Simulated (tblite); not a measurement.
# Frequency calculation of CH₂BN (charge −1)

The run: frequency calculation of CH₂BN, charge −1, multiplicity 2. Method and program: GFN2-xTB harmonic vibrations, gas phase (tblite 0.8.0).

It belongs to a series of runs on one base structure; here: X = H replaced by CN.

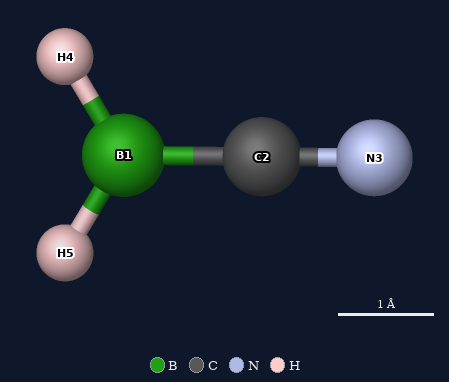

*The structure as given in the input (ball-and-stick view, seen on its broad side; atoms are numbered from 1 in the order of the input).*

Summary:

```json
{"quantity": "outcome", "value": "converged"}
{"quantity": "total energy", "value": "−201.8630 eV"}
{"quantity": "zero-point energy", "value": "15.5080 kcal/mol"}
{"quantity": "hardware", "value": "1 CPU thread, shared host"}
{"quantity": "peak memory", "value": "0.18 GiB"}
```

The input:
```
{"job": {"kind": "ir", "xc": "GFN2-xTB", "basis": "xTB"}, "charge": -1, "multiplicity": 2}
B     -0.573163     0.008802    -0.006273
C      0.890657    -0.011830     0.001306
N      2.078583    -0.029070     0.007378
H     -1.179204     1.055636    -0.004914
H     -1.208251    -1.020686    -0.014682
```

The first line tells a small driver script what to run in tblite; the rest is the geometry in Å.

Command:
```bash
OMP_NUM_THREADS=1 python <driver script> task.json out
```

What the program printed:
```
mode    cm-1     km/mol
  1     320.2     23.52
  2     369.4     24.95
  3     572.8     72.59
  4     808.0     19.84
  5     980.6     29.67
  6    1199.7    119.18
  7    2112.9    544.26
  8    2201.6    626.43
  9    2282.8    265.78
```

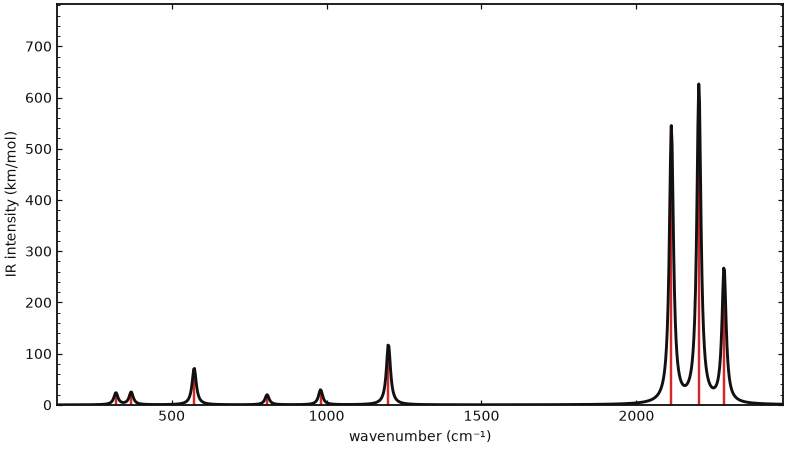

*Harmonic infrared spectrum, unscaled: sticks (degenerate modes added up, dark ones marked on the axis) with a Lorentzian envelope of 16 cm⁻¹ full width, scaled to the tallest stick.*

9 modes from 320 to 2283 cm⁻¹, none imaginary. The strongest line is at 2202 cm⁻¹ (626 km/mol). All modes, in cm⁻¹ (km/mol): 320 (24), 369 (25), 573 (73), 808 (19.8), 981 (30), 1200 (119), 2113 (544), 2202 (626), 2283 (266).

The GFN2-xTB harmonic vibrations run behind this (5 atoms in its input) needed 0.03 s of wall time on one thread of Arm Neoverse V2. The machine was shared, so the time is rough.
